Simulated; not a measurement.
# 1T-CaI2 monolayer in a perpendicular field

Wanted: the out-of-plane response of the 1T-CaI2 monolayer. A positive field points along +c.

Program: an electronic-structure code. Level of theory: plane-wave DFT, r2SCAN-D4, built-in PAW, in the first sound run; inputs show where later runs differ. Results are calculated unless marked as measured.

## (1) Starting point

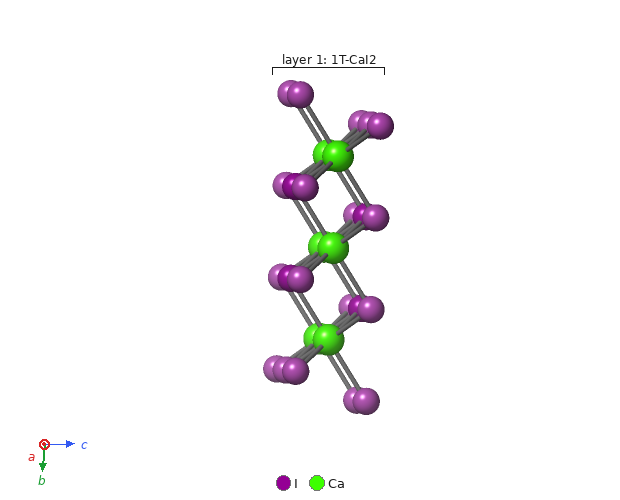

The starting structure, seen from the side, with the c axis across the page (iodine purple, calcium green). 1×2×1 cells are drawn. Some periodic images of atoms are drawn too.

The cell holds 3 atoms: 2 I and 1 Ca. Its edges and angles: a = 4.550 Å, b = 4.550 Å, c = 37.424 Å, α = 90.0°, β = 90.0°, γ = 120.0°. Vacuum lies along c.

## (2) Relaxing the slab

The starting cell is a guess, so the in-plane lattice and the atoms are relaxed first, with the slab cut off from its images along the normal.

Input file input.yaml:

```yaml
crystal:
  lattice:
    - [4.55, 0.0, 0.0]
    - [-2.275, 3.9404155872, 0.0]
    - [0.0, 0.0, 37.4235946791]
  atoms:
    - { symbol: I, position: [0.6666666667, 0.3333333333, 0.4569309856] }
    - { symbol: Ca, position: [0.0, 0.0, 0.5] }
    - { symbol: I, position: [0.3333333333, 0.6666666667, 0.5430690144] }
  periodic: [true, true, false]
kpoints:
  mp_grid: { grid: [12, 12, 1] }
hamiltonian:
  xc: r2scan
  dispersion: d4
scf:
  occupations: { method: fermi_dirac, width: 0.05 }
  convergence: { dr2_threshold: 1.0e-09 }
relax:
  f_tol: 0.004
  max_steps: 90
  cell: {}
output:
  write_potential: true
  write_density: true
  volumetric_format: npy
```

Command:

```sh
$ dft run input.yaml --threads 4 --pin off --max-ram 6144MiB --backend cpu --events-out ev --progress --plain --runs-dir out
```

Numbers of over 12 decimals in the logs are rounded to 6 here.

What it wrote:

```text
Warning: relax.cell: scf.convergence.dr2_threshold = 1e-9 eV is looser than the 1.71562433102e-10 eV advised for a relaxation that steers and ends on the stress (1e-10 eV for each atom of the cell: 3, times the square of relax.cell.stress_2d_tol = 0.05 N/m over 13.2 Å (the atoms' height at the walk's start and 5 Å past either face), 3.781e-2 GPa, over a crystal's default 0.05). What an SCF threshold leaves in a stress goes as its square root, and in the free energy as the threshold itself, and one threshold admits the most on a small cell: [figures from the program's tests cut] Set scf.convergence.dr2_threshold to 1.71562433102e-10 eV or tighter. [rest of the remark cut]
Engine: dft, x86_64-unknown-linux-gnu
Pseudopotentials: kind: paw
Pseudopotential: I, paw, valence charge 17, recommended cutoff 500 eV (meta_gga), I.paw
Pseudopotential: Ca, paw, valence charge 10, recommended cutoff 500 eV (meta_gga), Ca.paw
Functional definition: r2SCAN
  parameter k0 = 0.174
  parameter k1 = 0.065
  parameter a1 = 4.9479
  exchange = r2scan_x(k0 = k0, k1 = k1, a1 = a1)
  correlation = r2scan_c
Crystal: 3 atoms, lattice volume = 670.964 Å³
Basis set: ecut = 500 eV, 17063 PW (Γ), exchange–correlation on 144×144×1152 points (64 copies of the dense FFT grid, shifted against one another)
Bands: 27, of which v1, the nominal top of the filled ones, is band 22 counted from 1 (21 counted from 0)
Symmetry: 12 space group operations
Space group: P-3m1 (ITA 164), of the structure as read, at distance tolerance 8.8e-5 Å
k-points: 19 of 144
Non-local potential: I, projectors of the file, l = 0: 2, l = 1: 2, l = 2: 2, l = 3: 2
Non-local potential: Ca, projectors of the file, l = 0: 3, l = 1: 2, l = 2: 2
PAW form: soft (Blöchl's): semilocal exchange-correlation on the pseudo side does not see the compensation charge
PAW frozen core: I, regenerated for the run's functional (the file was generated under x = pbe(κ = 0.804, μ = 0.219515), c = pbe(β = 0.066725))
PAW frozen core: Ca, regenerated for the run's functional (the file was generated under x = pbe(κ = 0.804, μ = 0.219515), c = pbe(β = 0.066725))
PAW one-centre angular grid: I, 590 points (default); XC on 160 Gauss nodes
PAW one-centre angular grid: Ca, 302 points (default); XC on 160 Gauss nodes
Initial density: superposition of atomic densities (neutral atoms: chi_scale 0, normalization atom), corrected by the library's trained network
Initial wavefunctions: pseudopotential atomic-orbital guess
Functional: x = r2scan, c = r2scan; τ floored in thin density (d = 2e-4 eV/Å³)
SCF iter   1: F=—  HF=-16883.360757 eV  |F-HF|=—  |Δ(HF+E_count)|=         —  Δρ=1.41e-3  dr2=1.91e-2  dr2_τ=3.99e-3  ethr=1.77e-3  ⟨swp⟩=22.9  Hψ=5238  notcnv=0
preconditioner: auto → Resta (q_TF=auto, 1.733 Å⁻¹)  ε∞=1.4  [insulator: Δε(μ)=4.671 eV  Ē_g=9.668 eV  σ=0.050 eV  W_gap=1.00  n_scr=74 (ndim 8)  ℏωp=5.7 eV  f_vac=0.806  D(μ)=0.00/eV (n_scr^D=0)  ε∞_Penn≈1.4  vacuum switching on, ρ_ref=6.8e-3 e/Å³]
SCF iter   2: F=—  HF=-16883.400900 eV  |F-HF|=—  |Δ(HF+E_count)|=   4.01e-2  Δρ=5.53e-4  dr2=1.74e-3  dr2_τ=1.36e-4  ethr=4.34e-5  ⟨swp⟩=4.9  Hψ=1385  notcnv=0  defer=19
SCF iter   3: F=—  HF=-16883.401415 eV  |F-HF|=—  |Δ(HF+E_count)|=   5.16e-4  Δρ=2.14e-4  dr2=2.81e-4  dr2_τ=2.09e-5  ethr=3.96e-6  ⟨swp⟩=2.2  Hψ=995  notcnv=0  defer=19
SCF iter   4: F=—  HF=-16883.401551 eV  |F-HF|=—  |Δ(HF+E_count)|=   1.36e-4  Δρ=8.78e-5  dr2=3.38e-5  dr2_τ=3.97e-6  ethr=6.39e-7  ⟨swp⟩=4.0  Hψ=1084  notcnv=0  defer=19
SCF iter   5: F=—  HF=-16883.401584 eV  |F-HF|=—  |Δ(HF+E_count)|=   3.26e-5  Δρ=1.43e-5  dr2=1.20e-6  dr2_τ=6.90e-8  ethr=7.68e-8  ⟨swp⟩=3.9  Hψ=894  notcnv=0  defer=19
SCF iter   6: F=—  HF=-16883.401602 eV  |F-HF|=—  |Δ(HF+E_count)|=   1.82e-5  Δρ=4.22e-6  dr2=1.24e-7  dr2_τ=4.87e-9  ethr=2.74e-9  ⟨swp⟩=2.0  Hψ=929  notcnv=0  defer=19
SCF iter   7: F=—  HF=-16883.401602 eV  |F-HF|=—  |Δ(HF+E_count)|=   2.37e-8  Δρ=8.08e-7  dr2=4.25e-9  dr2_τ=2.87e-10  ethr=2.82e-10  ⟨swp⟩=3.3  Hψ=1016  notcnv=0  defer=19
SCF iter   8: F=-16883.401602 eV  HF=-16883.401602 eV  |F-HF|=8.00e-11  |Δ(HF+E_count)|=   1.32e-8  Δρ=3.14e-7  dr2=6.26e-10  dr2_τ=1.53e-11  ethr=2.27e-12  ⟨swp⟩=12.0  Hψ=3494  notcnv=0
SCF 1 converged in 8 iterations: F = -16883.401602 eV  dr2 = 6.26e-10
  greatest PAW one-centre occupation: 0.999 electrons in one spin orbital (limit 2), on the I atom at site 2 (counted from 0), in its partial waves of l = 2
relax step   1: F+E_penalty+E_count = -16883.40160217 eV  Δ(F+E_penalty+E_count) = +0.000e0 eV  max|allowed force component| = 5.117e-1 eV/Å  Δτ_max = 0.0000 Å  P = +0.743 N/m  Ω = 670.964 Å³  fix = [c, alpha, beta]  reactions: c +0.000 N/m  (8 SCF iters, accepted)
Crystal: 3 atoms, lattice volume = 664.274 Å³
Basis set: ecut = 500 eV, 16859 PW (Γ), exchange–correlation on 144×144×1152 points (64 copies of the dense FFT grid, shifted against one another)
Initial density: handed on by an earlier stage of this run
Initial wavefunctions: those handed on with the density
iter 1 solved again at ethr=3.09e-4 eV; its pass at ethr=3.10e-3 eV (dr2=1.36e-1 eV) is discarded
SCF iter   1: F=—  HF=-16883.463563 eV  |F-HF|=—  |Δ(HF+E_count)|=         —  Δρ=2.31e-3  dr2=1.14e-1  dr2_τ=5.19e-1  ethr=3.09e-4  ⟨swp⟩=2.3  Hψ=4047  notcnv=0
preconditioner: auto → Resta (q_TF=auto, 1.735 Å⁻¹)  ε∞=1.4  [insulator: Δε(μ)=4.490 eV  Ē_g=9.358 eV  σ=0.050 eV  W_gap=1.00  n_scr=62 (ndim 8)  ℏωp=5.8 eV  f_vac=0.796  D(μ)=0.00/eV (n_scr^D=0)  ε∞_Penn≈1.4  vacuum switching on, ρ_ref=6.4e-3 e/Å³]
SCF iter   2: F=—  HF=-16883.466975 eV  |F-HF|=—  |Δ(HF+E_count)|=   3.41e-3  Δρ=1.66e-3  dr2=3.81e-2  dr2_τ=8.13e-4  ethr=2.59e-4  ⟨swp⟩=6.6  Hψ=1566  notcnv=0  defer=3
SCF iter   3: F=—  HF=-16883.458880 eV  |F-HF|=—  |Δ(HF+E_count)|=   8.10e-3  Δρ=8.76e-4  dr2=3.20e-3  dr2_τ=9.14e-5  ethr=8.65e-5  ⟨swp⟩=3.7  Hψ=1153  notcnv=0  defer=8
SCF iter   4: F=—  HF=-16883.459590 eV  |F-HF|=—  |Δ(HF+E_count)|=   7.10e-4  Δρ=1.60e-4  dr2=5.58e-4  dr2_τ=4.08e-6  ethr=7.27e-6  ⟨swp⟩=3.5  Hψ=1240  notcnv=0  defer=9
SCF iter   5: F=—  HF=-16883.459528 eV  |F-HF|=—  |Δ(HF+E_count)|=   6.14e-5  Δρ=4.88e-5  dr2=4.32e-5  dr2_τ=8.96e-7  ethr=1.27e-6  ⟨swp⟩=3.3  Hψ=951  notcnv=0  defer=9
SCF iter   6: F=—  HF=-16883.459528 eV  |F-HF|=—  |Δ(HF+E_count)|=   4.10e-7  Δρ=2.01e-5  dr2=4.42e-6  dr2_τ=3.31e-8  ethr=9.82e-8  ⟨swp⟩=2.4  Hψ=677  notcnv=0  defer=9
SCF iter   7: F=—  HF=-16883.459543 eV  |F-HF|=—  |Δ(HF+E_count)|=   1.50e-5  Δρ=2.79e-6  dr2=4.23e-8  dr2_τ=3.88e-9  ethr=1.01e-8  ⟨swp⟩=3.9  Hψ=1104  notcnv=0  defer=9
[...]
SCF iter   3: F=—  HF=-16883.470089 eV  |F-HF|=—  |Δ(HF+E_count)|=   5.02e-5  Δρ=1.42e-4  dr2=7.31e-5  dr2_τ=1.82e-6  ethr=8.27e-7  ⟨swp⟩=3.1  Hψ=1064  notcnv=0
SCF iter   4: F=—  HF=-16883.470129 eV  |F-HF|=—  |Δ(HF+E_count)|=   3.97e-5  Δρ=2.01e-5  dr2=4.46e-6  dr2_τ=1.61e-7  ethr=1.66e-7  ⟨swp⟩=2.3  Hψ=661  notcnv=0
SCF iter   5: F=—  HF=-16883.470146 eV  |F-HF|=—  |Δ(HF+E_count)|=   1.70e-5  Δρ=5.46e-6  dr2=2.27e-7  dr2_τ=4.74e-9  ethr=1.01e-8  ⟨swp⟩=3.3  Hψ=891  notcnv=0
SCF iter   6: F=—  HF=-16883.470146 eV  |F-HF|=—  |Δ(HF+E_count)|=   2.02e-7  Δρ=1.46e-6  dr2=1.35e-8  dr2_τ=3.89e-10  ethr=5.16e-10  ⟨swp⟩=2.7  Hψ=767  notcnv=0
SCF iter   7: F=-16883.470146 eV  HF=-16883.470146 eV  |F-HF|=1.95e-9  |Δ(HF+E_count)|=   2.01e-8  Δρ=2.93e-7  dr2=5.36e-10  dr2_τ=1.79e-11  ethr=2.27e-12  ⟨swp⟩=9.4  Hψ=3876  notcnv=0
SCF 3 converged in 7 iterations: F = -16883.470146 eV  dr2 = 5.36e-10
relax step   3: F+E_penalty+E_count = -16883.47014608 eV  Δ(F+E_penalty+E_count) = -1.060e-2 eV  max|allowed force component| = 1.619e-2 eV/Å  Δτ_max = 0.0471 Å  P = -0.201 N/m  Ω = 663.188 Å³  energy of the carried Pulay correction = +1.777e-4 eV  fix = [c, alpha, beta]  reactions: c -0.000 N/m  (7 SCF iters, accepted)
[...]
relax step   4: F+E_penalty+E_count = -16883.47094414 eV  Δ(F+E_penalty+E_count) = -7.981e-4 eV  max|allowed force component| = 3.451e-3 eV/Å  Δτ_max = 0.0010 Å  P = -0.114 N/m  Ω = 660.438 Å³  energy of the carried Pulay correction = +2.410e-4 eV  fix = [c, alpha, beta]  reactions: c -0.000 N/m  (6 SCF iters, accepted)
[...]
relax step   5: F+E_penalty+E_count = -16883.47166402 eV  Δ(F+E_penalty+E_count) = -7.199e-4 eV  max|allowed force component| = 9.712e-3 eV/Å  Δτ_max = 0.0067 Å  P = -0.002 N/m  Ω = 655.166 Å³  energy of the carried Pulay correction = +3.632e-4 eV  fix = [c, alpha, beta]  reactions: c -0.000 N/m  (7 SCF iters, accepted)
[...]
relax step   6: F+E_penalty+E_count = -16883.47172372 eV  Δ(F+E_penalty+E_count) = -5.970e-5 eV  max|allowed force component| = 5.180e-4 eV/Å  Δτ_max = 0.0037 Å  P = -0.004 N/m  Ω = 654.374 Å³  energy of the carried Pulay correction = +3.816e-4 eV  fix = [c, alpha, beta]  reactions: c -0.000 N/m  (6 SCF iters, accepted)
Initial wavefunctions: pseudopotential atomic-orbital guess (no wavefunctions were taken with the density)
iter 1 solved again at ethr=1.43e-5 eV; its pass at ethr=3.10e-3 eV (dr2=6.27e-3 eV) is discarded
SCF iter   1: F=—  HF=-16883.471364 eV  |F-HF|=—  |Δ(HF+E_count)|=         —  Δρ=1.27e-5  dr2=1.32e-7  dr2_τ=3.60e-7  ethr=1.43e-5  ⟨swp⟩=3.8  Hψ=6211  notcnv=0
eigensolver tolerance schedule: the retry pair's looser diagonalisation over-reported the residual by 47571.54 of it (diagonalisation noise at an unbounded share of the residual, at the tolerance the schedule requests for it); recorded, not acted on — ethr = c·dr2/N_el stays at c = 1.0e-1
preconditioner: auto → Resta (q_TF=auto, 1.740 Å⁻¹)  ε∞=1.4  [insulator: Δε(μ)=4.373 eV  Ē_g=9.410 eV  σ=0.050 eV  W_gap=1.00  n_scr=62 (ndim 8)  ℏωp=5.8 eV  f_vac=0.799  D(μ)=0.00/eV (n_scr^D=0)  ε∞_Penn≈1.4  vacuum switching on, ρ_ref=6.4e-3 e/Å³]
SCF iter   2: F=—  HF=-16883.471376 eV  |F-HF|=—  |Δ(HF+E_count)|=   1.20e-5  Δρ=6.31e-6  dr2=6.03e-8  dr2_τ=2.40e-8  ethr=3.00e-10  ⟨swp⟩=5.7  Hψ=1764  notcnv=0
SCF iter   3: F=—  HF=-16883.471376 eV  |F-HF|=—  |Δ(HF+E_count)|=   6.15e-8  Δρ=3.63e-6  dr2=9.13e-9  dr2_τ=7.40e-9  ethr=1.37e-10  ⟨swp⟩=2.6  Hψ=911  notcnv=0
SCF iter   4: F=—  HF=-16883.471376 eV  |F-HF|=—  |Δ(HF+E_count)|=   3.76e-8  Δρ=6.42e-7  dr2=1.47e-9  dr2_τ=3.90e-10  ethr=2.08e-11  ⟨swp⟩=3.4  Hψ=1162  notcnv=0
SCF iter   5: F=-16883.471376 eV  HF=-16883.471376 eV  |F-HF|=1.27e-10  |Δ(HF+E_count)|=  5.24e-10  Δρ=1.54e-7  dr2=2.06e-10  dr2_τ=1.59e-11  ethr=2.27e-12  ⟨swp⟩=16.4  Hψ=3881  notcnv=0
SCF 7 converged in 5 iterations: F = -16883.471376 eV  dr2 = 2.06e-10
relax step   7: F+E_penalty+E_count = -16883.47137642 eV  Δ(F+E_penalty+E_count) = +3.473e-4 eV  max|allowed force component| = 5.715e-4 eV/Å  Δτ_max = 0.0000 Å  P = -0.006 N/m  Ω = 654.374 Å³  fix = [c, alpha, beta]  reactions: c -0.000 N/m  stress off target by 5.74e-3 N/m on what of the cell is left free  SCF on the basis re-selected at this cell (its energy is not comparable with the rows above)  (5 SCF iters)
basis re-selected at this cell: Δ(F+E_penalty+E_count) = +3.473e-4 eV, ΔP = -0.002 N/m vs the last step (what re-selecting the basis moved, of the pressure what is left beyond the Pulay correction that the steps carried, after the strain that the cell walked since its last selection, with what the two solves' SCF thresholds leave and, on support functions, any second-order correction that the steps lacked; it is no m [...]
WARN: The output density's exchange-correlation potential varies sharply where the density is thin. Do not read a vacuum level from v_tot or v_xc, or from such a field of the output density. On a cell that repeats whose density bears no net charge and no dipole along the vacuum's axis use v_es (v_loc + v_h of the components); under efield.dipole_correction with no amplitude use v_es + v_field, which holds any externa [...]
SCF converged after 5 iterations
Free energy (F): -16883.471376 eV
Harris-Foulkes:  -16883.471376 eV  (|F-HF|=1.27e-10)
Internal energy: -16883.471376 eV  (E = F + TS)
E sigma→0 (E₀):  -16883.471376 eV
Fermi energy:    -4.861490 eV
--- Per-component energies (eV) ---
  E_band       = -1456.943401
  E_kinetic    = 654.283824
  E_local      = -79783.024906  (includes V_loc(G=0)·N_el)
  E_nonlocal   = -117.300928
  E_hartree    = 39576.391214
  E_xc         = -378.552201
  E_vxc        = -473.462169  (∫ρ·V_xc dr)
  E_paw        = -10542.449189  (= ΣΔE_a)
  E_vpaw       = -918.631835  (= ΣTr[D̂ρ^β])
  E_aug_tail   = -0.000061  (compensation charges beyond the density's cutoff)
  E_vtau       = 28.410381  (kinetic-family band-sum trace: ∫τ·v_τ [+ j·A + Jᵃ·Aᵃ] dr)
  E_ewald      = 33707.452099
  E_disp       = -0.196668  (pairwise vdW)
  E_core_change = -0.074559  (= ΣΔE_core)
  E_smearing   = -0.000000  (= −TS)
  E_closure    = -0.000000  (closes the sum)
  Σ components = -16883.471376   (vs F -16883.471376, Δ=0.00e0)
--- Forces (eV/Å), atoms counted from 1 ---
  atom   1  I     -0.00000000     0.00000000    -0.00057145
  atom   2  Ca    -0.00000000     0.00000000     0.00000000
  atom   3  I     -0.00000000    -0.00000000     0.00057145
  max |Σ_I F_I| component: 5.78e-19 eV/Å
--- 2D stress c σ (N/m, compression-positive) ---
       -0.005739       0.000000      -0.000000
       -0.000000      -0.005739      -0.000000
       -0.000000      -0.000000      -0.000000
  P = ½ c Tr σ = -0.0057 N/m
--- Band table (eV; the first three rows and the last of 19) ---
  k-point 0: bands = [... 18 lower, -7.6843, -7.4028, -7.0426, -7.0426, -1.8594 (-1.8594°), -1.8594 (-1.8594°), -1.8497 (-1.8497°), -1.2986, ... 1 higher]
  k-point 1: bands = [... 18 lower, -7.6925, -7.3200, -7.2157, -7.0878, -1.9420, -1.7830 (-1.7830°), -1.7129 (-1.7129°), -1.1877, ... 1 higher]
  k-point 2: bands = [... 18 lower, -7.7139, -7.6156, -7.2704, -7.2066, -2.1217, -1.5828 (-1.5828°), -1.5047 (-1.5047°), -1.0833, ... 1 higher]
  k-point 18: bands = [... 18 lower, -8.6630, -8.1072, -7.7488, -7.7488, -1.5477, -1.3710, -1.3710, -0.4320, ... 1 higher]
  ° read free of the cell's end (the report's vacuum.weakly_bound_levels)
--- Relaxed structure (6 steps of the walk, 6 accepted, 1 SCFs on fresh bases) ---
  F+E_penalty+E_count = -16883.47137642 eV   max|allowed force component| = 5.715e-4 eV/Å   (the final SCF, on the basis selected at the relaxed cell)
  cell:  # Å, volume = 654.3744 Å³
    - [4.493400, 0.0, 0]
    - [-2.246700, 3.891398, 0]
    - [0, 0, 37.4235946791]
  atoms:
    - { symbol: I, position: [0.666667, 0.333333, 0.452747] }
    - { symbol: Ca, position: [0, 0, 0.5] }
    - { symbol: I, position: [0.333333, 0.666667, 0.547253] }
```

The job ended after 63 s (4 threads of Intel Xeon Platinum 8488C (Sapphire Rapids), shared host; peak memory 2.7 GiB; 4 min of CPU time).

Step by step:

```tsv
step	energy less that of the first step (eV)	largest force component (eV/Å)	volume (Å³)
1	0.0000	0.5117	670.96
2	-0.0579	0.1922	664.27
3	-0.0685	0.0162	663.19
4	-0.0693	0.0035	660.44
5	-0.0701	0.0097	655.17
6	-0.0701	0.0005	654.37
7*	-0.0698	0.0006	654.37
```

Relaxation steps marked * repeat the geometry before them on a plane-wave basis chosen anew for their cell, so energy and pressure can jump there.

Forces are held to the 12 operations that the run works with; a distortion that breaks them can't arise in this run.

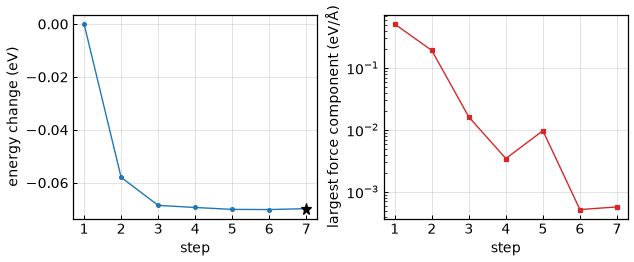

Energy and largest force along the relaxation. Stars mark steps on a basis chosen anew.

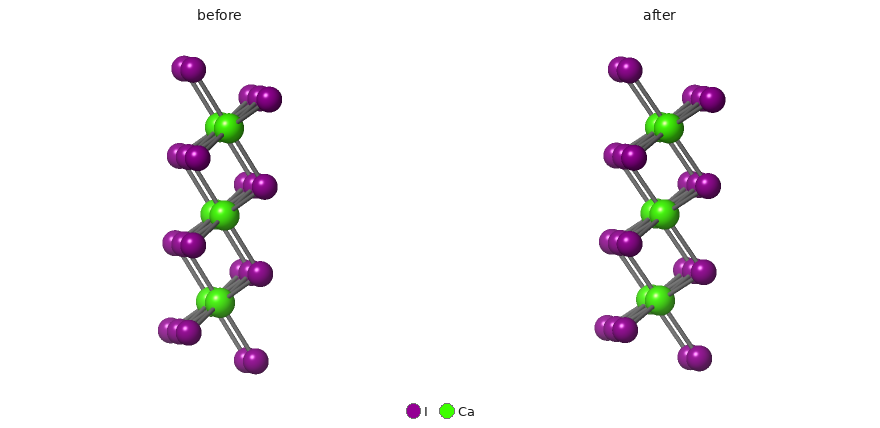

The structure before and after the relaxation, drawn at the same scale.

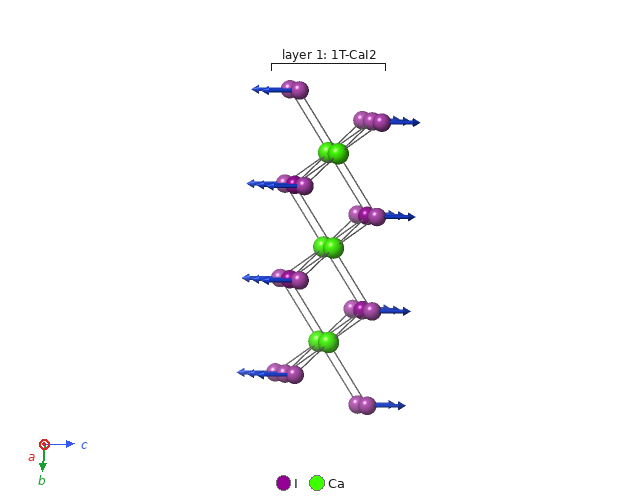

Displacements in the relaxation, exaggerated, measured against the changing cell; the longest in the cell stands for 0.16 Å. 1×2×1 cells are drawn. Some periodic images of atoms are drawn too.

```tsv
cell as run	before	after	change
a (Å)	4.550	4.493	-1.2 %
b (Å)	4.550	4.493	-1.2 %
```

The atoms that moved most (Å, along periodic axes as changes of fractional coordinates times the final cell, across vacuum about the mean position):

```tsv
atom	dx	dy	dz	length
I1	0.000	0.000	-0.157	0.157
I3	0.000	0.000	0.157	0.157
```

The relaxed structure:

```xyz
3
Lattice="4.4934 0.0000 0.0000 -2.2467 3.8914 0.0000 0.0000 0.0000 37.4236" Properties=species:S:1:pos:R:3
I     2.2467    1.2971   16.9434
Ca    0.0000    0.0000   18.7118
I     0.0000    2.5943   20.4802
```

Numbers from this step:

```yaml
gap_on_the_k_mesh: 4.373 eV
```

The lattice constant a goes from 4.550 to 4.493 Å.

(Part 1 of 3 ends here.)

[Logs are printed without paths, hosts, clocks, repeated set-up lines and the standing remarks that a program may print on its own settings, such as how far it seeks lower states.]

[Hosts, paths, dates, database ids (printed as entryN), source tags and the programs' standing remarks are cut or masked in the printed files.]

[Maps of the electrostatic potential energy from the program leave out the sawtooth potential of an applied field or a dipole correction, so their vacuum need not be flat; planar profiles and work functions include it.]
